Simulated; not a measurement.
# Amorphous Si₀.₃₇₅Ge₀.₆₂₅: density of states

Amorphous Si₀.₃₇₅Ge₀.₆₂₅. The cell has 72 atoms. It was melted and quenched with a classical force field, then relaxed with the functional used here. Computed with PBE (a plane-wave cutoff of 420 eV and the Γ point alone). The curves show what each element contributes.

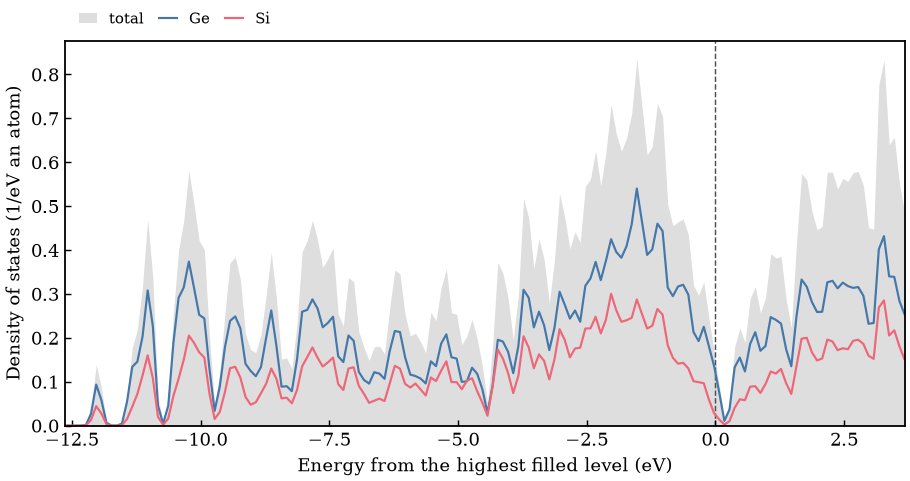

Filled and empty levels are 0.4 eV apart. Only the Γ point was run; other k-points may narrow this a little. The uppermost 1.5 eV of filled states are mostly Ge p (about 60 %), then Si p (30 %). In the first eV above the gap, Ge p has the largest share (about 45 %). The coloured curves come from projections on atomic orbitals, which miss part of the empty states. Four of the 72 atoms have more or fewer than four neighbours, which can put levels into the gap; larger, better annealed samples have fewer of them, and their measured gaps are wider. Gaps from PBE are as a rule too small. Another cell of the same composition would give somewhat different levels, above all at the edges of the gap, where single levels can stand apart from the rest.

Run time: 21 s on 4 threads of AMD EPYC 9R14 (Zen 4), shared host (SCF and DOS, PBE, Si3Ge5, 72 atoms, k-mesh 1×1×1, cutoff 420 eV).
